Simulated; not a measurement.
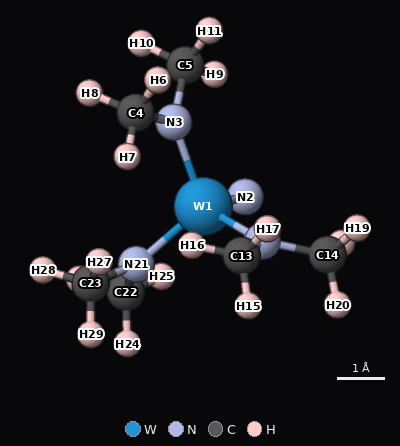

**Figure 1.** The structure as given in the input (ball-and-stick view, seen at a tilt; atoms are numbered from 1 in the order of the input). Sticks mark near contacts. Bond lengths as drawn: C–H 1.10 to 1.12 Å, C–N 1.45 Å and N–W 1.69 to 1.98 Å.

**What a change does: single-point calculation on C6H18N4W**

System: C6H18N4W (WN(NMe2)3).
Method of run A: RKS PBE with 5 % exact exchange/def2-SVP.

The geometry comes from this level: PBE-D4/def2-SVP. Text and figures count atoms from 1; the logs count them from 0 in places.

## Input, run A
```yaml
crystal:
  periodic: [false, false, false]
  atoms:
    - {symbol: W, position_ang: [-0.092303, 0.060163, 0.654751]}
    - {symbol: N, position_ang: [-0.321254, 0.209019, 2.321828]}
    - {symbol: N, position_ang: [1.876755, -0.047332, 0.436297]}
    - {symbol: C, position_ang: [2.449105, -0.178066, -0.893681]}
    - {symbol: C, position_ang: [2.892104, -0.013881, 1.476113]}
    - {symbol: H, position_ang: [3.129639, 0.673449, -1.135929]}
    - {symbol: H, position_ang: [1.662505, -0.199901, -1.678432]}
    - {symbol: H, position_ang: [3.043046, -1.117909, -0.998180]}
    - {symbol: H, position_ang: [2.418082, 0.088180, 2.468909]}
    - {symbol: H, position_ang: [3.507417, -0.945858, 1.470400]}
    - {symbol: H, position_ang: [3.594493, 0.841573, 1.327907]}
    - {symbol: N, position_ang: [-0.900520, 1.704159, -0.108014]}
    - {symbol: C, position_ang: [-0.890024, 1.912211, -1.546818]}
    - {symbol: C, position_ang: [-1.537941, 2.798503, 0.605512]}
    - {symbol: H, position_ang: [-1.923867, 2.007821, -1.957870]}
    - {symbol: H, position_ang: [-0.404657, 1.066590, -2.080034]}
    - {symbol: H, position_ang: [-0.334196, 2.839215, -1.827248]}
    - {symbol: H, position_ang: [-1.526978, 2.602805, 1.692848]}
    - {symbol: H, position_ang: [-1.013909, 3.765833, 0.413502]}
    - {symbol: H, position_ang: [-2.597592, 2.931326, 0.278855]}
    - {symbol: N, position_ang: [-1.048438, -1.610276, 0.172267]}
    - {symbol: C, position_ang: [-1.778274, -2.506256, 1.054309]}
    - {symbol: C, position_ang: [-1.063689, -2.059003, -1.210438]}
    - {symbol: H, position_ang: [-2.848188, -2.594363, 0.746564]}
    - {symbol: H, position_ang: [-1.741013, -2.132767, 2.093326]}
    - {symbol: H, position_ang: [-1.346300, -3.535759, 1.031338]}
    - {symbol: H, position_ang: [-0.500485, -1.366623, -1.873108]}
    - {symbol: H, position_ang: [-0.599955, -3.068749, -1.322464]}
    - {symbol: H, position_ang: [-2.103563, -2.124125, -1.612520]}
basis:
  gaussian: {orbitals: def2-SVP, initial_orbitals: start.molden}
hamiltonian: {xc: {text: "exchange = 0.95*pbe_x + 0.05*exact_x\ncorrelation = pbe_c"}}
scf: {omitted_lower_state_checks: [starts]}
output: {orbitals: {seedname: orbitals}}
```

Launched with:
```bash
dft run in.yaml --threads 2 --pin off --events-out ev --progress --plain --max-ram 20480MiB --backend cuda --devices 0, --max-vram 18GiB
```

Hardware: 2 CPU threads, shared host.

## Output (run A)
```
Functional definition: unnamed
  exchange = 0.95*pbe_x + 0.05*exact_x
  correlation = pbe_c
these checks for a lower state are left out or cut short: starts
2987 factors; their error is unknown
mean field evaluation 1: about -14279.0622 eV, gradient 2.5e1 eV
mean field evaluation 2: about -14279.6005 eV, gradient 6.6e-1 eV
mean field evaluation 4: about -14279.4717 eV, gradient 4.7e-1 eV
mean field evaluation 8: about -14279.4721 eV, gradient 1.2e-5 eV
mean field -14279.47213763 eV, -524.7609220842 hartree, gradient 1.2e-5 eV, S^2 0.000000; 0 other end points of the search recorded, 0 dependent functions left out
reference -14279.47219964 eV, -524.7609243627 hartree; 48, 48 occupied and 214, 214 virtual orbitals, 2987 factors
Total energy: -14279.47219964 eV, -524.7609243627 hartree
Checks for a lower state left out: starts
```

For run B the input was changed thus:
```diff
-hamiltonian: {xc: {text: "exchange = 0.95*pbe_x + 0.05*exact_x\ncorrelation = pbe_c"}}
+hamiltonian: {xc: {text: "exchange = 0.85*pbe_x + 0.15*exact_x\ncorrelation = pbe_c"}}
```

How does run B compare with run A?

The total energies belong to different methods, so their difference says nothing on which is more stable or more accurate. The HOMO goes from −4.94 to −5.42 eV. The LUMO goes from −0.77 to −0.46 eV.

## Output (run B)
```
Functional definition: unnamed
  exchange = 0.85*pbe_x + 0.15*exact_x
  correlation = pbe_c
these checks for a lower state are left out or cut short: starts
3002 factors; their error is unknown
mean field evaluation 1: about -14278.8950 eV, gradient 2.4e1 eV
mean field evaluation 2: about -14279.3211 eV, gradient 5.4e-1 eV
mean field evaluation 4: about -14279.2562 eV, gradient 4.5e-1 eV
mean field evaluation 8: about -14279.2566 eV, gradient 2.2e-5 eV
mean field -14279.25661790 eV, -524.7530018799 hartree, gradient 2.2e-5 eV, S^2 0.000000; 0 other end points of the search recorded, 0 dependent functions left out
reference -14279.25667384 eV, -524.7530039357 hartree; 48, 48 occupied and 214, 214 virtual orbitals, 3002 factors
Total energy: -14279.25667384 eV, -524.7530039357 hartree
Checks for a lower state left out: starts
```

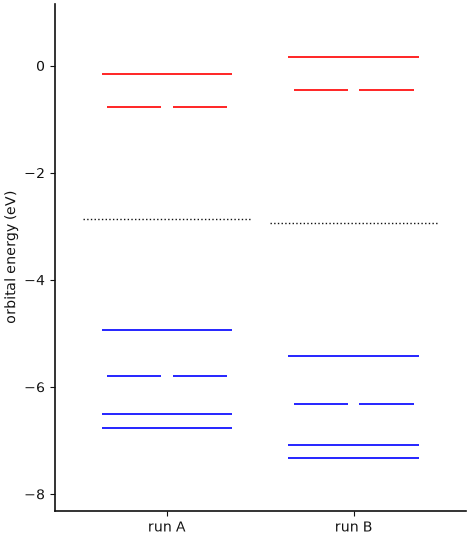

**Figure 2.** The five highest filled and three lowest empty orbital energies of the two runs; the dotted lines part filled from empty levels. The HOMO–LUMO gap is 4.17 eV in run A and 4.96 eV in run B.

## The two runs side by side

```tsv
quantity	run A	run B
outcome	converged	converged
total energy (hartree)	−524.760924	−524.753004
HOMO (eV)	−4.94	−5.42
LUMO (eV)	−0.77	−0.46
basis functions	262	262
wall time (shared host)	2.9 s	2.1 s
```

Hardware for the timed runs behind this: one NVIDIA H100 GPU, with 2 threads of AMD EPYC 7R13. The machines and some GPUs were shared, and the program was a development build.
